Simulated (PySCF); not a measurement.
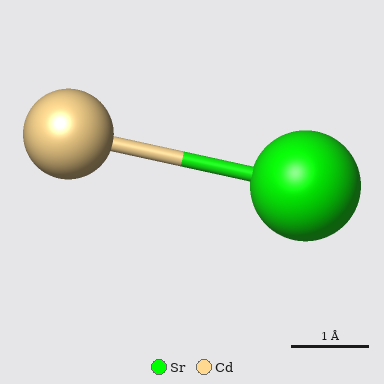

A diatomic species, drawn at its r2SCAN/STO-3G (UKS) bond length. State: charge +1, doublet. Singly occupied orbitals: σ↑. Program: PySCF 2.14.0; non-relativistic.

Give the equilibrium distance, the harmonic wavenumber and the dissociation energy to ground-configuration atoms with CCSD/STO-3G (ROHF); LC-wPBE/STO-3G (UKS); LDA/STO-3G (UKS); r2SCAN/STO-3G (UKS).

The species is CdSr(+).

```
               level  r_e (Å)  ω_e (cm⁻¹)  D_e (eV)
  CCSD/STO-3G (ROHF)    3.269         142      1.08
LC-wPBE/STO-3G (UKS)    3.175         156      1.61
    LDA/STO-3G (UKS)    3.103         149      2.10
 r2SCAN/STO-3G (UKS)    3.185         150      1.76
```
